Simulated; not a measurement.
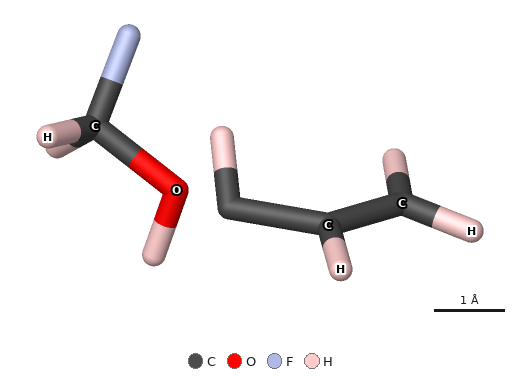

*The starting structure (stick view, seen at a tilt).*

Bond lengths as drawn: C–C 1.35 to 1.48 Å, C–F 1.37 Å, C–H 1.09 to 1.12 Å, C–O 1.50 Å and H–O 1.04 Å.

# Molecular dynamics, with input and output: C4H7FO (part 1 of 3)

C4H7FO, computed with RKS PBE0/STO-3G.

It belongs to a series of runs on one base structure; here: dynamics from the highest image of the converged band.

### Input file
```yaml
crystal:
  periodic: [false, false, false]
  atoms:
    - { symbol: C, position_ang: [0.77318, -2.429994, 0.516995] }
    - { symbol: C, position_ang: [-0.128366, -1.488394, 0.185668] }
    - { symbol: C, position_ang: [0.168161, -0.268739, -0.59008] }
    - { symbol: O, position_ang: [-0.93946, 0.859184, -0.018589] }
    - { symbol: C, position_ang: [-0.355925, 2.239885, -0.135445] }
    - { symbol: F, position_ang: [0.501637, 2.413853, 0.923959] }
    - { symbol: H, position_ang: [0.473891, -3.410323, 0.890148] }
    - { symbol: H, position_ang: [1.843959, -2.274953, 0.373164] }
    - { symbol: H, position_ang: [-1.192923, -1.71684, 0.33899] }
    - { symbol: H, position_ang: [1.13683, 0.169439, -0.256412] }
    - { symbol: H, position_ang: [-1.21448, 0.607901, -0.992183] }
    - { symbol: H, position_ang: [0.175043, 2.312322, -1.121122] }
    - { symbol: H, position_ang: [-1.221149, 2.951959, -0.100095] }
basis:
  gaussian: { orbitals: STO-3G }
hamiltonian:
  xc: pbe0
md:
  timestep: 0.5
  n_steps: 200
  ensemble: nve
  temperature: 300.0
  initial_velocities: maxwell_boltzmann
  seed: 11197
```

Machine: 1 thread of Arm Neoverse V2, 24 GiB of memory available, shared host.

Command:
```bash
dft run input.yaml --threads 1 --pin off --max-ram 2048MiB --backend cpu --events-out ev --progress --plain --runs-dir out
```

### What the program printed
```
Engine: dft, aarch64-unknown-linux-gnu
Functional definition: PBE0
  parameter a = 0.25
  parameter kappa = 0.804
  parameter beta = 0.06672455060314922
  exchange = (1 - a)*pbe_x(kappa = kappa, mu = beta*pi^2/3) + a*exact_x
  correlation = pbe_c(beta = beta)
572 factors; integrals over basis functions are off by at most 1.5e-5 eV
mean field evaluation 1: about -8890.0216 eV, gradient 2.5e1 eV
mean field evaluation 2: about -8888.4527 eV, gradient 3.5e1 eV
mean field evaluation 4: about -8892.2623 eV, gradient 2.2e0 eV
mean field evaluation 8: about -8892.2189 eV, gradient 3.7e-2 eV
mean field -8892.21886308 eV, -326.7830158557 hartree, gradient 2.0e-5 eV, S^2 0.000000; 0 other end points of the search recorded, 0 dependent functions left out
the calculation of the forces begins
reference -8892.21888172 eV, -326.7830165408 hartree; 24, 24 occupied and 13, 13 virtual orbitals, 572 factors
md step     0: t =     0.00 fs  T =   300.0 K  F+E_penalty+E_count = -8892.21886308 eV  E_kin = 0.426558 eV  conserved = -8891.79230508 eV  (24 SCF iters)
these checks for a lower state are left out or cut short: starts, cluster_reference, orbital_swaps, neighbouring_geometries, increment
572 factors; integrals over basis functions are off by at most 1.5e-5 eV
mean field evaluation 16: about -8892.2560 eV, gradient 8.7e-1 eV
mean field -8892.20164604 eV, -326.7823831411 hartree, gradient 1.3e-5 eV, S^2 0.000000; 0 other end points of the search recorded, 0 dependent functions left out
the calculation of the forces begins
reference -8892.20166467 eV, -326.7823838257 hartree; 24, 24 occupied and 13, 13 virtual orbitals, 572 factors
md step     1: t =     0.50 fs  T =   288.2 K  F+E_penalty+E_count = -8892.20164604 eV  E_kin = 0.409845 eV  conserved = -8891.79180092 eV  (30 SCF iters)
[... from here on the SCF iterations and repeated set-up lines of each step are left out, up to the last step ...]
md step     2: t =     1.00 fs  T =   257.3 K  F+E_penalty+E_count = -8892.15669061 eV  E_kin = 0.365878 eV  conserved = -8891.79081217 eV  (30 SCF iters)
md step     3: t =     1.50 fs  T =   217.6 K  F+E_penalty+E_count = -8892.09908292 eV  E_kin = 0.309366 eV  conserved = -8891.78971648 eV  (31 SCF iters)
md step     4: t =     2.00 fs  T =   180.7 K  F+E_penalty+E_count = -8892.04582446 eV  E_kin = 0.256950 eV  conserved = -8891.78887448 eV  (31 SCF iters)
md step     5: t =     2.50 fs  T =   155.8 K  F+E_penalty+E_count = -8892.01009396 eV  E_kin = 0.221560 eV  conserved = -8891.78853376 eV  (31 SCF iters)
md step     6: t =     3.00 fs  T =   146.7 K  F+E_penalty+E_count = -8891.99729527 eV  E_kin = 0.208538 eV  conserved = -8891.78875689 eV  (31 SCF iters)
md step     7: t =     3.50 fs  T =   150.9 K  F+E_penalty+E_count = -8892.00401494 eV  E_kin = 0.214602 eV  conserved = -8891.78941336 eV  (30 SCF iters)
md step     8: t =     4.00 fs  T =   161.6 K  F+E_penalty+E_count = -8892.02002719 eV  E_kin = 0.229784 eV  conserved = -8891.79024318 eV  (31 SCF iters)
md step     9: t =     4.50 fs  T =   169.8 K  F+E_penalty+E_count = -8892.03239285 eV  E_kin = 0.241444 eV  conserved = -8891.79094877 eV  (31 SCF iters)
md step    10: t =     5.00 fs  T =   168.0 K  F+E_penalty+E_count = -8892.03021086 eV  E_kin = 0.238940 eV  conserved = -8891.79127132 eV  (30 SCF iters)
md step    11: t =     5.50 fs  T =   153.1 K  F+E_penalty+E_count = -8892.00875781 eV  E_kin = 0.217712 eV  conserved = -8891.79104583 eV  (31 SCF iters)
md step    12: t =     6.00 fs  T =   127.8 K  F+E_penalty+E_count = -8891.97201092 eV  E_kin = 0.181738 eV  conserved = -8891.79027269 eV  (31 SCF iters)
md step    13: t =     6.50 fs  T =   100.7 K  F+E_penalty+E_count = -8891.93243507 eV  E_kin = 0.143243 eV  conserved = -8891.78919162 eV  (31 SCF iters)
md step    14: t =     7.00 fs  T =    83.5 K  F+E_penalty+E_count = -8891.90703015 eV  E_kin = 0.118762 eV  conserved = -8891.78826837 eV  (31 SCF iters)
md step    15: t =     7.50 fs  T =    85.9 K  F+E_penalty+E_count = -8891.91009100 eV  E_kin = 0.122104 eV  conserved = -8891.78798736 eV  (23 SCF iters)
md step    16: t =     8.00 fs  T =   110.7 K  F+E_penalty+E_count = -8891.94591852 eV  E_kin = 0.157394 eV  conserved = -8891.78852468 eV  (25 SCF iters)
md step    17: t =     8.50 fs  T =   152.3 K  F+E_penalty+E_count = -8892.00621474 eV  E_kin = 0.216618 eV  conserved = -8891.78959645 eV  (31 SCF iters)
md step    18: t =     9.00 fs  T =   199.5 K  F+E_penalty+E_count = -8892.07429618 eV  E_kin = 0.283641 eV  conserved = -8891.79065562 eV  (30 SCF iters)
md step    19: t =     9.50 fs  T =   240.6 K  F+E_penalty+E_count = -8892.13330801 eV  E_kin = 0.342064 eV  conserved = -8891.79124358 eV  (30 SCF iters)
md step    20: t =    10.00 fs  T =   268.8 K  F+E_penalty+E_count = -8892.17332713 eV  E_kin = 0.382136 eV  conserved = -8891.79119104 eV  (30 SCF iters)
md step    21: t =    10.50 fs  T =   283.9 K  F+E_penalty+E_count = -8892.19423925 eV  E_kin = 0.403643 eV  conserved = -8891.79059585 eV  (29 SCF iters)
md step    22: t =    11.00 fs  T =   291.7 K  F+E_penalty+E_count = -8892.20447044 eV  E_kin = 0.414764 eV  conserved = -8891.78970656 eV  (30 SCF iters)
md step    23: t =    11.50 fs  T =   301.3 K  F+E_penalty+E_count = -8892.21722758 eV  E_kin = 0.428414 eV  conserved = -8891.78881372 eV  (30 SCF iters)
md step    24: t =    12.00 fs  T =   322.0 K  F+E_penalty+E_count = -8892.24597598 eV  E_kin = 0.457816 eV  conserved = -8891.78815993 eV  (30 SCF iters)
md step    25: t =    12.50 fs  T =   360.6 K  F+E_penalty+E_count = -8892.30064764 eV  E_kin = 0.512789 eV  conserved = -8891.78785879 eV  (29 SCF iters)
md step    26: t =    13.00 fs  T =   420.6 K  F+E_penalty+E_count = -8892.38587663 eV  E_kin = 0.598028 eV  conserved = -8891.78784852 eV  (29 SCF iters)
md step    27: t =    13.50 fs  T =   502.2 K  F+E_penalty+E_count = -8892.50196048 eV  E_kin = 0.714035 eV  conserved = -8891.78792597 eV  (29 SCF iters)
md step    28: t =    14.00 fs  T =   604.9 K  F+E_penalty+E_count = -8892.64802198 eV  E_kin = 0.860149 eV  conserved = -8891.78787340 eV  (29 SCF iters)
md step    29: t =    14.50 fs  T =   729.9 K  F+E_penalty+E_count = -8892.82549135 eV  E_kin = 1.037856 eV  conserved = -8891.78763526 eV  (28 SCF iters)
md step    30: t =    15.00 fs  T =   880.4 K  F+E_penalty+E_count = -8893.03933168 eV  E_kin = 1.251863 eV  conserved = -8891.78746886 eV  (27 SCF iters)
md step    31: t =    15.50 fs  T =  1059.7 K  F+E_penalty+E_count = -8893.29477436 eV  E_kin = 1.506783 eV  conserved = -8891.78799149 eV  (27 SCF iters)
md step    32: t =    16.00 fs  T =  1265.7 K  F+E_penalty+E_count = -8893.58938317 eV  E_kin = 1.799652 eV  conserved = -8891.78973083 eV  (28 SCF iters)
md step    33: t =    16.50 fs  T =  1487.5 K  F+E_penalty+E_count = -8893.90697027 eV  E_kin = 2.115035 eV  conserved = -8891.79193501 eV  (27 SCF iters)
md step    34: t =    17.00 fs  T =  1714.0 K  F+E_penalty+E_count = -8894.22885894 eV  E_kin = 2.437137 eV  conserved = -8891.79172206 eV  (24 SCF iters)
md step    35: t =    17.50 fs  T =  1955.9 K  F+E_penalty+E_count = -8894.56868299 eV  E_kin = 2.780966 eV  conserved = -8891.78771738 eV  (27 SCF iters)
md step    36: t =    18.00 fs  T =  2245.8 K  F+E_penalty+E_count = -8894.97997658 eV  E_kin = 3.193159 eV  conserved = -8891.78681752 eV  (27 SCF iters)
md step    37: t =    18.50 fs  T =  2581.0 K  F+E_penalty+E_count = -8895.46659237 eV  E_kin = 3.669844 eV  conserved = -8891.79674855 eV  (27 SCF iters)
md step    38: t =    19.00 fs  T =  2875.3 K  F+E_penalty+E_count = -8895.89842545 eV  E_kin = 4.088287 eV  conserved = -8891.81013821 eV  (27 SCF iters)
md step    39: t =    19.50 fs  T =  3016.2 K  F+E_penalty+E_count = -8896.10364639 eV  E_kin = 4.288613 eV  conserved = -8891.81503324 eV  (27 SCF iters)
md step    40: t =    20.00 fs  T =  2957.3 K  F+E_penalty+E_count = -8896.01558673 eV  E_kin = 4.204836 eV  conserved = -8891.81075076 eV  (28 SCF iters)
md step    41: t =    20.50 fs  T =  2732.5 K  F+E_penalty+E_count = -8895.68823741 eV  E_kin = 3.885232 eV  conserved = -8891.80300533 eV  (28 SCF iters)
md step    42: t =    21.00 fs  T =  2411.5 K  F+E_penalty+E_count = -8895.22490479 eV  E_kin = 3.428820 eV  conserved = -8891.79608430 eV  (28 SCF iters)
md step    43: t =    21.50 fs  T =  2059.3 K  F+E_penalty+E_count = -8894.71951047 eV  E_kin = 2.928091 eV  conserved = -8891.79141997 eV  (28 SCF iters)
md step    44: t =    22.00 fs  T =  1720.6 K  F+E_penalty+E_count = -8894.23531147 eV  E_kin = 2.446449 eV  conserved = -8891.78886231 eV  (28 SCF iters)
md step    45: t =    22.50 fs  T =  1419.5 K  F+E_penalty+E_count = -8893.80612093 eV  E_kin = 2.018340 eV  conserved = -8891.78778056 eV  (28 SCF iters)
md step    46: t =    23.00 fs  T =  1165.7 K  F+E_penalty+E_count = -8893.44499101 eV  E_kin = 1.657448 eV  conserved = -8891.78754289 eV  (28 SCF iters)
md step    47: t =    23.50 fs  T =   960.4 K  F+E_penalty+E_count = -8893.15323964 eV  E_kin = 1.365582 eV  conserved = -8891.78765797 eV  (28 SCF iters)
md step    48: t =    24.00 fs  T =   801.6 K  F+E_penalty+E_count = -8892.92761762 eV  E_kin = 1.139824 eV  conserved = -8891.78779406 eV  (28 SCF iters)
md step    49: t =    24.50 fs  T =   687.4 K  F+E_penalty+E_count = -8892.76514687 eV  E_kin = 0.977360 eV  conserved = -8891.78778653 eV  (29 SCF iters)
md step    50: t =    25.00 fs  T =   617.4 K  F+E_penalty+E_count = -8892.66544792 eV  E_kin = 0.877815 eV  conserved = -8891.78763286 eV  (28 SCF iters)
md step    51: t =    25.50 fs  T =   593.0 K  F+E_penalty+E_count = -8892.63065930 eV  E_kin = 0.843219 eV  conserved = -8891.78743988 eV  (29 SCF iters)
md step    52: t =    26.00 fs  T =   616.4 K  F+E_penalty+E_count = -8892.66375272 eV  E_kin = 0.876415 eV  conserved = -8891.78733806 eV  (25 SCF iters)
md step    53: t =    26.50 fs  T =   688.7 K  F+E_penalty+E_count = -8892.76659769 eV  E_kin = 0.979232 eV  conserved = -8891.78736557 eV  (28 SCF iters)
md step    54: t =    27.00 fs  T =   810.0 K  F+E_penalty+E_count = -8892.93916645 eV  E_kin = 1.151665 eV  conserved = -8891.78750116 eV  (28 SCF iters)
md step    55: t =    27.50 fs  T =   979.1 K  F+E_penalty+E_count = -8893.17991264 eV  E_kin = 1.392186 eV  conserved = -8891.78772688 eV  (28 SCF iters)
md step    56: t =    28.00 fs  T =  1194.1 K  F+E_penalty+E_count = -8893.48610498 eV  E_kin = 1.697896 eV  conserved = -8891.78820936 eV  (28 SCF iters)
md step    57: t =    28.50 fs  T =  1450.2 K  F+E_penalty+E_count = -8893.85153730 eV  E_kin = 2.061992 eV  conserved = -8891.78954503 eV  (28 SCF iters)
md step    58: t =    29.00 fs  T =  1733.7 K  F+E_penalty+E_count = -8894.25821653 eV  E_kin = 2.465148 eV  conserved = -8891.79306842 eV  (28 SCF iters)
md step    59: t =    29.50 fs  T =  2009.5 K  F+E_penalty+E_count = -8894.65819234 eV  E_kin = 2.857162 eV  conserved = -8891.80103015 eV  (27 SCF iters)
md step    60: t =    30.00 fs  T =  2201.1 K  F+E_penalty+E_count = -8894.94520099 eV  E_kin = 3.129627 eV  conserved = -8891.81557368 eV  (28 SCF iters)
md step    61: t =    30.50 fs  T =  2183.3 K  F+E_penalty+E_count = -8894.93740793 eV  E_kin = 3.104397 eV  conserved = -8891.83301085 eV  (27 SCF iters)
md step    62: t =    31.00 fs  T =  1851.9 K  F+E_penalty+E_count = -8894.46317607 eV  E_kin = 2.633194 eV  conserved = -8891.82998243 eV  (27 SCF iters)
md step    63: t =    31.50 fs  T =  1359.3 K  F+E_penalty+E_count = -8893.70926141 eV  E_kin = 1.932705 eV  conserved = -8891.77655665 eV  (28 SCF iters)
md step    64: t =    32.00 fs  T =  1229.3 K  F+E_penalty+E_count = -8893.48893236 eV  E_kin = 1.747948 eV  conserved = -8891.74098410 eV  (28 SCF iters)
md step    65: t =    32.50 fs  T =  1726.2 K  F+E_penalty+E_count = -8894.25312549 eV  E_kin = 2.454469 eV  conserved = -8891.79865682 eV  (26 SCF iters)
md step    66: t =    33.00 fs  T =  2388.3 K  F+E_penalty+E_count = -8895.24000102 eV  E_kin = 3.395764 eV  conserved = -8891.84423652 eV  (27 SCF iters)
md step    67: t =    33.50 fs  T =  2726.5 K  F+E_penalty+E_count = -8895.71447663 eV  E_kin = 3.876693 eV  conserved = -8891.83778392 eV  (27 SCF iters)
md step    68: t =    34.00 fs  T =  2687.2 K  F+E_penalty+E_count = -8895.63766484 eV  E_kin = 3.820886 eV  conserved = -8891.81677914 eV  (28 SCF iters)
md step    69: t =    34.50 fs  T =  2424.6 K  F+E_penalty+E_count = -8895.24828776 eV  E_kin = 3.447381 eV  conserved = -8891.80090705 eV  (27 SCF iters)
md step    70: t =    35.00 fs  T =  2082.6 K  F+E_penalty+E_count = -8894.75341400 eV  E_kin = 2.961213 eV  conserved = -8891.79220145 eV  (27 SCF iters)
md step    71: t =    35.50 fs  T =  1746.5 K  F+E_penalty+E_count = -8894.27159273 eV  E_kin = 2.483344 eV  conserved = -8891.78824900 eV  (24 SCF iters)
md step    72: t =    36.00 fs  T =  1455.9 K  F+E_penalty+E_count = -8893.85696744 eV  E_kin = 2.070112 eV  conserved = -8891.78685533 eV  (28 SCF iters)
md step    73: t =    36.50 fs  T =  1224.5 K  F+E_penalty+E_count = -8893.52775983 eV  E_kin = 1.741052 eV  conserved = -8891.78670797 eV  (28 SCF iters)
md step    74: t =    37.00 fs  T =  1053.0 K  F+E_penalty+E_count = -8893.28434020 eV  E_kin = 1.497211 eV  conserved = -8891.78712882 eV  (28 SCF iters)
md step    75: t =    37.50 fs  T =   936.3 K  F+E_penalty+E_count = -8893.11909368 eV  E_kin = 1.331356 eV  conserved = -8891.78773759 eV  (28 SCF iters)
md step    76: t =    38.00 fs  T =   867.7 K  F+E_penalty+E_count = -8893.02204184 eV  E_kin = 1.233746 eV  conserved = -8891.78829597 eV  (28 SCF iters)
md step    77: t =    38.50 fs  T =   840.9 K  F+E_penalty+E_count = -8892.98431880 eV  E_kin = 1.195654 eV  conserved = -8891.78866493 eV  (28 SCF iters)
md step    78: t =    39.00 fs  T =   852.0 K  F+E_penalty+E_count = -8893.00022419 eV  E_kin = 1.211440 eV  conserved = -8891.78878381 eV  (28 SCF iters)
md step    79: t =    39.50 fs  T =   899.9 K  F+E_penalty+E_count = -8893.06811716 eV  E_kin = 1.279463 eV  conserved = -8891.78865419 eV  (28 SCF iters)
md step    80: t =    40.00 fs  T =   986.1 K  F+E_penalty+E_count = -8893.19038886 eV  E_kin = 1.402064 eV  conserved = -8891.78832502 eV  (28 SCF iters)
md step    81: t =    40.50 fs  T =  1114.6 K  F+E_penalty+E_count = -8893.37274632 eV  E_kin = 1.584865 eV  conserved = -8891.78788143 eV  (28 SCF iters)
md step    82: t =    41.00 fs  T =  1290.8 K  F+E_penalty+E_count = -8893.62283272 eV  E_kin = 1.835321 eV  conserved = -8891.78751176 eV  (28 SCF iters)
md step    83: t =    41.50 fs  T =  1519.0 K  F+E_penalty+E_count = -8893.94746075 eV  E_kin = 2.159862 eV  conserved = -8891.78759859 eV  (28 SCF iters)
md step    84: t =    42.00 fs  T =  1799.0 K  F+E_penalty+E_count = -8894.34690395 eV  E_kin = 2.557914 eV  conserved = -8891.78898964 eV  (28 SCF iters)
md step    85: t =    42.50 fs  T =  2116.4 K  F+E_penalty+E_count = -8894.80267598 eV  E_kin = 3.009208 eV  conserved = -8891.79346810 eV  (28 SCF iters)
md step    86: t =    43.00 fs  T =  2425.4 K  F+E_penalty+E_count = -8895.25280452 eV  E_kin = 3.448534 eV  conserved = -8891.80427004 eV  (28 SCF iters)
md step    87: t =    43.50 fs  T =  2619.7 K  F+E_penalty+E_count = -8895.55014880 eV  E_kin = 3.724846 eV  conserved = -8891.82530290 eV  (28 SCF iters)
md step    88: t =    44.00 fs  T =  2511.3 K  F+E_penalty+E_count = -8895.42458399 eV  E_kin = 3.570668 eV  conserved = -8891.85391564 eV  (27 SCF iters)
md step    89: t =    44.50 fs  T =  1912.6 K  F+E_penalty+E_count = -8894.57616259 eV  E_kin = 2.719498 eV  conserved = -8891.85666463 eV  (24 SCF iters)
```

Timing: the PBE0/STO-3G dynamics run behind this (13 atoms in its input) took 7.3 min (wall time) on one thread of Arm Neoverse V2. The machine was shared, and the program was a development build.
